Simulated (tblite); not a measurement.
# Geometry relaxation, with input and output: C5H11NO2Si (part 1 of 2)

System: C5H11NO2Si.
Method: GFN2-xTB geometry optimisation, gas phase (tblite 0.8.0).

It belongs to a series of runs on one base structure; here: constitutional isomer.

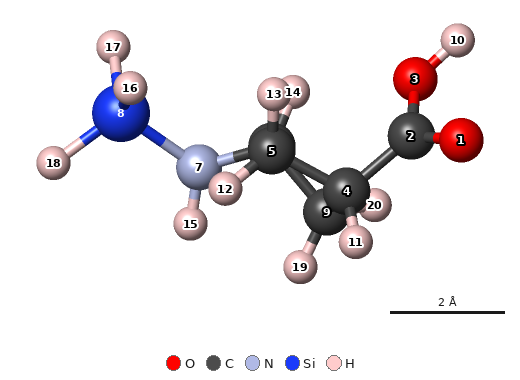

**Figure 1.** The structure as given in the input (ball-and-stick view, seen at a tilt; atoms are numbered from 1 in the order of the input).

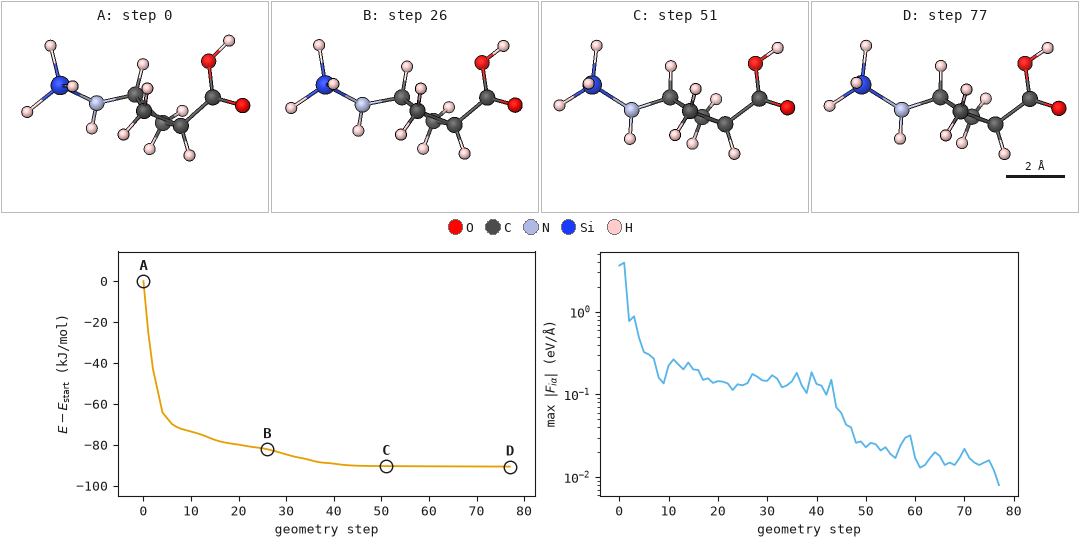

**Figure 2.** Frames of the relaxation (ball-and-stick view, seen at a tilt) above the curves, on which the letters mark them (steps are counted from 0).

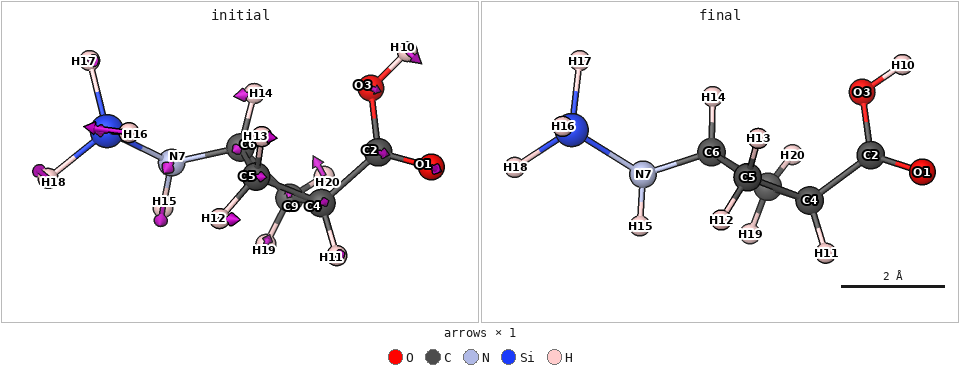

**Figure 3.** Before (left) and after (right) the relaxation, at one scale (ball-and-stick view, seen at a tilt). The pink arrows give the displacements, at true length. H16 moves most after the best rigid fit: 0.93 Å. Largest moves by element: H 0.93 Å, N 0.43 Å, Si 0.36 Å, O 0.30 Å, C 0.29 Å. Distances before and after: C4–C5 1.498 → 1.548 Å, C2–O3 1.384 → 1.339 Å, O1–C2 1.247 → 1.203 Å, O3–H10 1.012 → 0.970 Å. Among the angles that change: C2–O3–H10 122.1° → 110.0°, C5–C6–N7 109.4° → 118.1°, N7–C6–H14 114.4° → 108.1°. After 77 geometry steps the energy has fallen by 90.6 kJ/mol. Largest force component: 3.6 eV/Å at the start, 0.008 eV/Å at the end. (Atoms are counted from 1 in the order of the input.)

The input that produced these results follows, with the program's output.

Input file
```
{"job": {"kind": "relax", "xc": "GFN2-xTB", "basis": "xTB"}, "charge": 0, "multiplicity": 1}
O     -3.543100     0.056600    -0.893100
C     -2.463700     0.234300    -0.295100
O     -2.256700     1.393600     0.432800
C     -1.366000    -0.788800    -0.325800
C     -0.114100    -0.208200    -0.908900
C      0.284500     0.149800     0.509600
N      1.640600    -0.210300     0.724100
Si     2.855700     0.530300    -0.281200
C     -0.659100    -0.898500     1.026200
H     -2.957700     2.121100     0.496600
H     -1.702700    -1.768400    -0.684200
H      0.562700    -0.992400    -1.334100
H     -0.255200     0.677700    -1.551000
H      0.046100     1.185000     0.768500
H      1.820100    -1.152800     1.079400
H      2.341300     0.710400    -1.648600
H      3.249800     1.828900     0.313200
H      3.987300    -0.413400    -0.390600
H     -0.195800    -1.858500     1.235000
H     -1.279200    -0.586000     1.898200
```

The first line tells a small driver script what to run in tblite; the rest is the geometry in Å.

Run as:
```bash
OMP_NUM_THREADS=1 python <driver script> task.json out
```

The program's output
```
step      E/eV     max force
  0    -791.61362    3.836
  1    -791.86988    4.480
  2    -792.05846    0.970
  3    -792.16753    1.124
  4    -792.27839    0.799
  5    -792.30779    0.376
  6    -792.33702    0.368
  7    -792.35197    0.402
  8    -792.36182    0.203
  9    -792.36826    0.171
 10    -792.37492    0.236
 11    -792.38153    0.289
 12    -792.38909    0.266
 13    -792.39799    0.215
 14    -792.40785    0.247
 15    -792.41694    0.234
 16    -792.42425    0.210
 17    -792.42987    0.156
 18    -792.43411    0.177
 19    -792.43766    0.160
 20    -792.44129    0.150
 21    -792.44534    0.152
 22    -792.44951    0.169
 23    -792.45316    0.134
 24    -792.45623    0.138
 25    -792.45961    0.139
 26    -792.46432    0.175
 27    -792.47029    0.217
 28    -792.47674    0.184
 29    -792.48340    0.159
 30    -792.49051    0.191
 31    -792.49744    0.202
 32    -792.50336    0.167
 33    -792.50815    0.133
 34    -792.51291    0.144
 35    -792.51901    0.185
 36    -792.52559    0.204
 37    -792.53035    0.139
 38    -792.53310    0.121
 39    -792.53443    0.196
 40    -792.53747    0.171
 41    -792.54059    0.130
 42    -792.54368    0.103
 43    -792.54544    0.151
 44    -792.54686    0.093
 45    -792.54786    0.063
 46    -792.54858    0.051
 47    -792.54893    0.045
 48    -792.54923    0.027
 49    -792.54941    0.029
 50    -792.54958    0.027
 51    -792.54974    0.031
 52    -792.54992    0.028
 53    -792.55007    0.023
 54    -792.55019    0.026
 55    -792.55029    0.021
 56    -792.55039    0.022
 57    -792.55050    0.027
 58    -792.55063    0.033
 59    -792.55073    0.036
 60    -792.55082    0.022
 61    -792.55089    0.016
 62    -792.55096    0.018
 63    -792.55104    0.022
 64    -792.55114    0.024
 65    -792.55126    0.021
 66    -792.55136    0.019
 67    -792.55143    0.021
 68    -792.55149    0.020
 69    -792.55158    0.021
 70    -792.55169    0.023
 71    -792.55178    0.019
 72    -792.55185    0.021
 73    -792.55190    0.017
 74    -792.55197    0.016
 75    -792.55205    0.016
 76    -792.55211    0.013
 77    -792.55214    0.010
```

Trajectory as extended XYZ (Å, eV, eV/Å), 24 of the 78 frames kept, from step=0 to step=77
```
20
Properties=species:S:1:pos:R:3:forces:R:3 step=0 energy=-791.61362
O    -3.5431    0.0566   -0.8931    2.6340   0.6000   1.4820
C    -2.4637    0.2343   -0.2951   -3.6320   0.7090  -1.0090
O    -2.2567    1.3936    0.4328   -0.1310  -0.4650  -0.3550
C    -1.3660   -0.7888   -0.3258   -1.1870  -0.9760   0.6630
C    -0.1141   -0.2082   -0.9089    0.1610   0.7110  -1.3340
C     0.2845    0.1498    0.5096    1.6110  -0.6510   0.0210
N     1.6406   -0.2103    0.7241    2.1960   0.4910   0.4200
Si    2.8557    0.5303   -0.2812    0.1040  -0.2370   0.3620
C    -0.6591   -0.8985    1.0262   -1.5790   0.7360   1.3620
H    -2.9577    2.1211    0.4966    0.6900  -1.7300  -0.6270
H    -1.7027   -1.7684   -0.6842   -0.4170   0.4840  -0.3780
H     0.5627   -0.9924   -1.3341   -0.6660   0.8820   0.1610
H    -0.2552    0.6777   -1.5510    0.1790  -0.7040  -0.2080
H     0.0461    1.1850    0.7685    0.2520  -0.2360   0.1730
H     1.8201   -1.1528    1.0794   -0.3640   0.6650  -0.2350
H     2.3413    0.7104   -1.6486    0.1140   0.1610   0.0620
H     3.2498    1.8289    0.3132   -0.1270  -0.2550  -0.1520
H     3.9873   -0.4134   -0.3906   -0.1940   0.1630   0.1750
H    -0.1958   -1.8585    1.2350   -0.0300   0.0330  -0.1610
H    -1.2792   -0.5860    1.8982    0.3870  -0.3800  -0.4190
20
Properties=species:S:1:pos:R:3:forces:R:3 step=3 energy=-792.16753
O    -3.5413    0.0725   -0.8882    0.3370   0.4230   0.3490
C    -2.5062    0.2534   -0.2880   -0.8830  -0.4980  -0.4860
O    -2.2497    1.3673    0.4207    0.4360  -0.3260   0.0730
C    -1.4014   -0.7920   -0.2972   -0.1920   0.0060  -0.0460
C    -0.1258   -0.1995   -0.9222   -0.2700   0.1940   0.3020
C     0.3364    0.1282    0.5093    0.0950   0.0060   0.0710
N     1.7080   -0.1868    0.7507    0.0710   0.3280   0.3930
Si    2.8744    0.5288   -0.2791    0.3220   0.1210  -0.1960
C    -0.6853   -0.8811    1.0480    0.2040   0.1840   0.1510
H    -2.9387    2.0538    0.4678   -0.1290  -0.5160  -0.3810
H    -1.7280   -1.7551   -0.7038   -0.3640   0.4180  -0.0960
H     0.5363   -0.9589   -1.3355   -0.2680   0.1040  -0.2280
H    -0.2500    0.6605   -1.5724    0.0020  -0.1880  -0.2400
H     0.0654    1.1648    0.7743    0.4390  -0.3590   0.0570
H     1.8111   -1.1339    1.0723    0.1560  -0.0560  -0.0270
H     2.3481    0.7181   -1.6433    0.1220   0.1140   0.0760
H     3.2442    1.8185    0.3064   -0.0170   0.0140  -0.0450
H     3.9818   -0.4078   -0.3821    0.1600  -0.0710   0.1030
H    -0.2063   -1.8478    1.2281   -0.2350   0.0680  -0.0700
H    -1.2783   -0.5922    1.9050    0.0140   0.0350   0.2410
20
Properties=species:S:1:pos:R:3:forces:R:3 step=7 energy=-792.35197
O    -3.5790    0.1210   -0.8821   -0.1930  -0.0940  -0.0950
C    -2.5386    0.2215   -0.2962    0.2720   0.2360   0.1790
O    -2.2203    1.3146    0.4188   -0.1640  -0.0110   0.0150
C    -1.4246   -0.7859   -0.2871   -0.0560   0.0660   0.0070
C    -0.1460   -0.1846   -0.9049   -0.0450  -0.1170  -0.0330
C     0.3578    0.1198    0.5198    0.0330   0.0120  -0.0150
N     1.7379   -0.1535    0.7972    0.0110  -0.0610  -0.1650
Si    2.9061    0.5318   -0.2833    0.0620  -0.0380   0.1470
C    -0.6865   -0.8624    1.0643   -0.0740  -0.1080  -0.1090
H    -2.9430    1.9609    0.4067   -0.0490  -0.0140  -0.0690
H    -1.7877   -1.7097   -0.7238   -0.0430  -0.1720  -0.0400
H     0.4809   -0.9422   -1.3663   -0.0710  -0.1460  -0.0550
H    -0.2580    0.6384   -1.6032   -0.1110   0.1110   0.0590
H     0.1300    1.1442    0.7950    0.0510   0.1990   0.0980
H     1.8440   -1.1225    1.0592    0.1820  -0.0180  -0.0360
H     2.3696    0.7381   -1.6380    0.1160   0.0240   0.0350
H     3.2465    1.8292    0.2999    0.0520   0.0130  -0.0400
H     4.0135   -0.4206   -0.3644    0.0160   0.0690   0.0700
H    -0.2420   -1.8449    1.2193   -0.0780  -0.0400   0.0190
H    -1.2657   -0.5825    1.9398    0.0900   0.0880   0.0300
20
Properties=species:S:1:pos:R:3:forces:R:3 step=10 energy=-792.37492
O    -3.5857    0.1229   -0.8786    0.1290  -0.0300   0.0250
C    -2.5376    0.2283   -0.2954   -0.1910  -0.0920  -0.0400
O    -2.2319    1.3108    0.4262   -0.0260   0.1100   0.0480
C    -1.4324   -0.7863   -0.2909   -0.0540  -0.0410   0.0390
C    -0.1516   -0.1898   -0.9091   -0.0890   0.0190   0.0030
C     0.3558    0.1220    0.5196    0.0470  -0.0790  -0.0800
N     1.7369   -0.1603    0.7851    0.0780  -0.0400  -0.0600
Si    2.9164    0.5305   -0.2701    0.0850   0.0880  -0.0730
C    -0.6935   -0.8665    1.0595    0.0710   0.0770   0.0250
H    -2.9565    1.9504    0.3879   -0.1140   0.1000  -0.0080
H    -1.8022   -1.7148   -0.7271    0.0190   0.0130   0.0340
H     0.4602   -0.9597   -1.3792   -0.0630   0.0500   0.0210
H    -0.2745    0.6446   -1.5963   -0.0370  -0.0160   0.0420
H     0.1499    1.1606    0.8092    0.0200  -0.2240  -0.0730
H     1.8755   -1.1233    1.0517   -0.0050  -0.0410  -0.0130
H     2.3901    0.7446   -1.6317    0.1220  -0.0010   0.0740
H     3.2558    1.8368    0.2955    0.0500  -0.0080   0.0000
H     4.0273   -0.4175   -0.3516    0.0110   0.0640   0.0910
H    -0.2583   -1.8533    1.2201   -0.0450   0.0270  -0.0150
H    -1.2489   -0.5696    1.9462   -0.0070   0.0240  -0.0420
20
Properties=species:S:1:pos:R:3:forces:R:3 step=13 energy=-792.39799
O    -3.5891    0.1160   -0.8812   -0.0740   0.0530  -0.0340
C    -2.5512    0.2303   -0.2858   -0.0310  -0.0810   0.0520
O    -2.2581    1.3223    0.4377   -0.1460  -0.0640  -0.1300
C    -1.4515   -0.7883   -0.2828    0.1140   0.0470   0.0800
C    -0.1746   -0.1953   -0.9132    0.0780   0.0640   0.0070
C     0.3679    0.1066    0.5046   -0.0060  -0.1020   0.0130
N     1.7537   -0.1758    0.7569   -0.0520  -0.0630  -0.0430
Si    2.9443    0.5427   -0.2631   -0.0490  -0.0230   0.0390
C    -0.6916   -0.8622    1.0569    0.0060  -0.0470   0.0930
H    -2.9900    1.9539    0.3648   -0.0140   0.0610   0.0470
H    -1.8159   -1.7214   -0.7247    0.0140   0.1590   0.1440
H     0.4240   -0.9694   -1.3909   -0.0420   0.0750  -0.0540
H    -0.3013    0.6511   -1.5827   -0.0170  -0.0340  -0.0420
H     0.1750    1.1405    0.8114   -0.0230  -0.1180  -0.1240
H     1.9100   -1.1312    1.0397   -0.0640  -0.0380  -0.0320
H     2.4365    0.7528   -1.6151    0.0090   0.0340  -0.2010
H     3.2767    1.8454    0.2914    0.0750   0.1430   0.1100
H     4.0463   -0.4010   -0.3184    0.1920  -0.0570   0.0720
H    -0.2847   -1.8575    1.2189    0.0530  -0.0430   0.0220
H    -1.2317   -0.5488    1.9466   -0.0250   0.0340  -0.0190
20
Properties=species:S:1:pos:R:3:forces:R:3 step=17 energy=-792.42987
O    -3.6074    0.1059   -0.8924   -0.0390  -0.0920  -0.0120
C    -2.5854    0.2256   -0.2697   -0.0250   0.0820  -0.0950
O    -2.3222    1.3323    0.4380    0.0460   0.0150   0.0550
C    -1.4668   -0.7764   -0.2555   -0.0670   0.0430  -0.0150
C    -0.1998   -0.1964   -0.9178   -0.0270  -0.0330  -0.0170
C     0.3861    0.0673    0.4855    0.0110   0.0880   0.0160
N     1.7736   -0.2156    0.7022    0.0460  -0.0140  -0.0200
Si    2.9857    0.5587   -0.2493    0.0510  -0.0160  -0.0660
C    -0.6858   -0.8677    1.0673    0.0050   0.0100  -0.0060
H    -3.0466    1.9711    0.3393   -0.0010  -0.0500   0.0220
H    -1.8343   -1.7055   -0.6893   -0.0420  -0.0350   0.0610
H     0.3633   -0.9724   -1.4273    0.0230   0.0090  -0.1210
H    -0.3450    0.6586   -1.5713    0.0530   0.0120  -0.0270
H     0.2055    1.0969    0.7906   -0.0440   0.1500  -0.0030
H     1.9486   -1.1571    1.0135   -0.0650  -0.0740  -0.0440
H     2.5152    0.7717   -1.6271    0.0690   0.0000   0.0120
H     3.3216    1.8785    0.3075   -0.0620  -0.1330   0.0400
H     4.1108   -0.3788   -0.2488    0.0040   0.0970   0.0510
H    -0.3126   -1.8762    1.2272    0.0310  -0.0150   0.0910
H    -1.2097   -0.5100    1.9483    0.0320  -0.0450   0.0760
20
Properties=species:S:1:pos:R:3:forces:R:3 step=20 energy=-792.44129
O    -3.6185    0.0928   -0.8973    0.0870   0.0460   0.0570
C    -2.5974    0.2325   -0.2755   -0.0010  -0.1100   0.0250
O    -2.3385    1.3346    0.4398   -0.0070   0.0000  -0.0460
C    -1.4745   -0.7675   -0.2482    0.0530  -0.0900  -0.0140
C    -0.2064   -0.1988   -0.9221    0.0030   0.0260  -0.0170
C     0.3915    0.0663    0.4817   -0.0210   0.0200  -0.0770
N     1.7816   -0.2301    0.6831   -0.0610   0.0310  -0.0020
Si    3.0002    0.5584   -0.2522   -0.0530  -0.0440   0.0030
C    -0.6836   -0.8682    1.0722    0.0330   0.1130  -0.0010
H    -3.0622    1.9718    0.3388   -0.0440   0.0110   0.0350
H    -1.8446   -1.7024   -0.6663   -0.0420  -0.0380   0.0040
H     0.3495   -0.9693   -1.4548   -0.0360   0.0380   0.0220
H    -0.3490    0.6614   -1.5728    0.0250  -0.0110   0.0260
H     0.2067    1.1034    0.7804    0.0560  -0.0540  -0.0210
H     1.9462   -1.1745    0.9978   -0.0510   0.0250  -0.0900
H     2.5463    0.7774   -1.6357    0.0760  -0.0130   0.0370
H     3.3257    1.8716    0.3218   -0.0720  -0.0880   0.0350
H     4.1351   -0.3608   -0.2212    0.0360   0.0350   0.0230
H    -0.3139   -1.8820    1.2428   -0.0330   0.1450  -0.0160
H    -1.1992   -0.5059    1.9587    0.0520  -0.0410   0.0180
20
Properties=species:S:1:pos:R:3:forces:R:3 step=23 energy=-792.45316
O    -3.6257    0.0809   -0.8982   -0.0260   0.0000  -0.0150
C    -2.6095    0.2278   -0.2729    0.0760   0.0150   0.1090
O    -2.3634    1.3381    0.4370    0.0100  -0.0150  -0.0290
C    -1.4816   -0.7676   -0.2386    0.0040   0.0200   0.0270
C    -0.2199   -0.2004   -0.9303   -0.0100   0.0040  -0.0140
C     0.3979    0.0647    0.4634   -0.0320  -0.0340   0.0030
N     1.7855   -0.2453    0.6552   -0.0660   0.0090   0.0200
Si    3.0167    0.5518   -0.2520   -0.0180  -0.0520   0.0910
C    -0.6770   -0.8524    1.0762   -0.0490  -0.0220  -0.0090
H    -3.0937    1.9704    0.3384    0.0040  -0.0560   0.0140
H    -1.8667   -1.7066   -0.6376    0.0570  -0.0130  -0.0030
H     0.3202   -0.9624   -1.4879    0.0140  -0.0380   0.0700
H    -0.3566    0.6663   -1.5699   -0.0740   0.0490  -0.0120
H     0.2235    1.1016    0.7649    0.0710   0.0000  -0.0520
H     1.9414   -1.1939    0.9601   -0.0380   0.0030  -0.0930
H     2.6061    0.7841   -1.6395    0.0280  -0.0230  -0.0710
H     3.3218    1.8516    0.3453   -0.0700   0.0610   0.0720
H     4.1748   -0.3303   -0.1769    0.0390  -0.0540  -0.0030
H    -0.3239   -1.8672    1.2583    0.0820   0.0340  -0.0770
H    -1.1752   -0.5005    1.9760   -0.0010   0.1130  -0.0260
20
Properties=species:S:1:pos:R:3:forces:R:3 step=27 energy=-792.47029
O    -3.6288    0.0652   -0.8922   -0.0090   0.0060   0.0800
C    -2.6178    0.2217   -0.2569   -0.1260   0.0000  -0.1770
O    -2.3819    1.3422    0.4336    0.0370   0.0000   0.1060
C    -1.4905   -0.7668   -0.2239   -0.0180  -0.0030  -0.0260
C    -0.2420   -0.1993   -0.9443   -0.0190   0.0080   0.0450
C     0.3949    0.0643    0.4394    0.0800   0.1120   0.0090
N     1.7742   -0.2624    0.6289    0.1390  -0.0690   0.0020
Si    3.0341    0.5351   -0.2353    0.0840   0.1360  -0.0760
C    -0.6764   -0.8315    1.0798    0.1060   0.0380   0.0140
H    -3.1320    1.9517    0.3456    0.0120  -0.0120  -0.0120
H    -1.8738   -1.7161   -0.6020    0.0480   0.0320  -0.0200
H     0.2910   -0.9632   -1.5066   -0.0140   0.0150   0.0150
H    -0.3868    0.6813   -1.5686   -0.0700  -0.1100  -0.0070
H     0.2620    1.1070    0.7279   -0.0520   0.1070  -0.0080
H     1.9161   -1.2263    0.8807   -0.0210  -0.1290  -0.0580
H     2.6932    0.7794   -1.6538    0.0570  -0.0720   0.1500
H     3.2847    1.8351    0.3983   -0.0870  -0.0100  -0.0010
H     4.2277   -0.3074   -0.1239   -0.1340  -0.0260   0.0060
H    -0.3066   -1.8384    1.2564    0.0310  -0.0670   0.0310
H    -1.1466   -0.4609    1.9877   -0.0430   0.0420  -0.0720
20
Properties=species:S:1:pos:R:3:forces:R:3 step=30 energy=-792.49051
O    -3.6448    0.0481   -0.8780   -0.0830   0.0710   0.0170
C    -2.6318    0.2191   -0.2530    0.0550  -0.0890   0.0930
O    -2.3971    1.3414    0.4413   -0.1310  -0.1060  -0.0560
C    -1.5005   -0.7629   -0.2085    0.1460  -0.0060  -0.0040
C    -0.2669   -0.1970   -0.9529    0.1370   0.0200   0.0400
C     0.4061    0.0802    0.4152    0.0880  -0.0030  -0.0050
N     1.7807   -0.2902    0.6011   -0.0060  -0.0300  -0.1150
Si    3.0629    0.5315   -0.2200   -0.0790  -0.0360   0.1190
C    -0.6620   -0.8029    1.0843    0.0760   0.0640  -0.0330
H    -3.1679    1.9236    0.3555    0.0330   0.1060   0.0320
H    -1.8703   -1.7239   -0.5669   -0.0040   0.0260  -0.0300
H     0.2597   -0.9613   -1.5210   -0.0290   0.0390  -0.0220
H    -0.4342    0.6819   -1.5727   -0.0300  -0.1090  -0.0500
H     0.2994    1.1336    0.6823    0.0030  -0.0150   0.0370
H     1.8774   -1.2813    0.7737    0.0390   0.0430  -0.1130
H     2.7993    0.7602   -1.6511    0.0120  -0.0110   0.0580
H     3.2203    1.8165    0.4625   -0.0360   0.0540  -0.0410
H     4.2636   -0.2895   -0.0652   -0.0970  -0.0450   0.0280
H    -0.2763   -1.8101    1.2570   -0.1040   0.1120   0.1140
H    -1.1227   -0.4063    1.9875    0.0100  -0.0840  -0.0710
```

The GFN2-xTB geometry optimisation behind this (20 atoms in its input) needed 0.82 s of wall time on one thread of Intel Xeon at 2.7 GHz, with a peak memory of 0.18 GiB. The host was shared with other jobs.
